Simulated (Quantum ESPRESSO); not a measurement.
# The band structure of In₂Se₂, 1 layer

In₂Se₂, 1 layer, a = 4.081 Å in the plane. The bands below were calculated in Quantum ESPRESSO with the PBE functional. Dots are the computed points. Zero is the top of the valence band.

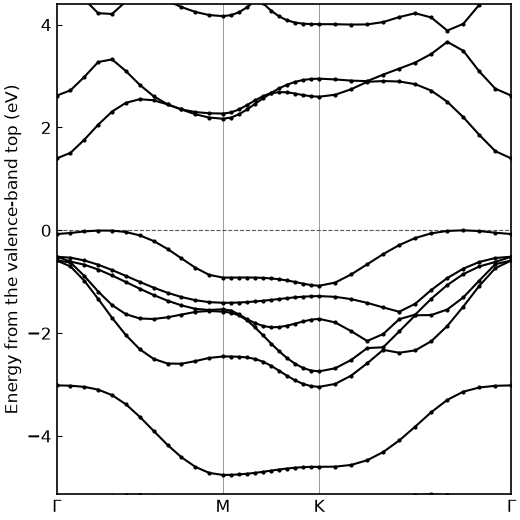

**Where on the path is the highest filled state?** Between Γ and K (about 25 % of the way from Γ). Another maximum, between Γ and M (about 25 % of the way from Γ), lies only 4 meV lower.

**Where is the bottom of the conduction band?** At Γ.

**Is the gap on this path direct, and how large is it?** Indirect, 1.40 eV; the smallest vertical gap is 1.47 eV.

Gaps from PBE tend to fall short of measured ones, often by a third or more. Spin–orbit coupling is left out.

Measured cost of this study's runs, whether or not they are used above (Quantum ESPRESSO's pw.x, PBE, InSe, 4 atoms, cutoff 40 Ry), all on 16 MPI ranks of Arm Neoverse V2, shared host:

| run | k-mesh | wall time |
| --- | --- | --- |
| SCF | 12×12×1 | 6.9 s |
| bands at fixed density | – | 12 s |

Each time is that of one step. Some steps read the files of earlier runs, which need not all be listed here.

[This study's Quantum ESPRESSO runs used version 7.5.]
